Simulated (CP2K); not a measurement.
# 1,4-difluorobenzene: bond lengths and angles

1,4-difluorobenzene (C₆H₄F₂), its geometry optimised with PBE in CP2K. Hydrogen atoms carry no label.

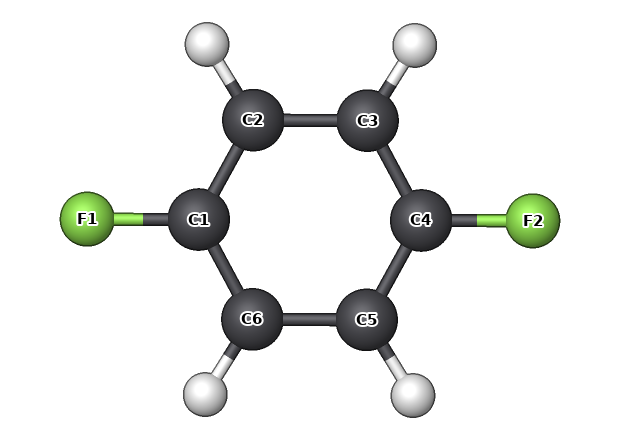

All atoms other than hydrogen lie in one plane, to within 0.01 Å. Among the bonds without hydrogen the shortest is an F–C bond with 1.363 Å, the longest a C–C bond with 1.396 Å. The six bonds of the carbon ring measure 1.391–1.396 Å, between a single bond (about 1.54 Å) and a double bond (about 1.34 Å), as usual in a benzene ring.

```
 bond  length (Å)
F1–C1       1.363
C1–C2       1.391
C1–C6       1.391
C2–C3       1.396
C3–C4       1.391
C4–F2       1.363
C4–C5       1.391
C5–C6       1.396
```

```
   angle  degrees
F1–C1–C2    118.5
F1–C1–C6    118.4
C2–C1–C6    123.2
C1–C2–C3    118.4
C2–C3–C4    118.4
C3–C4–F2    118.4
C3–C4–C5    123.2
F2–C4–C5    118.5
C4–C5–C6    118.4
C1–C6–C5    118.4
```

The run (CP2K, relaxation, PBE, C6H4F2, 12 atoms, basis TZV2P-MOLOPT) took 2.6 min on 2 threads of Arm Neoverse V2, shared host.
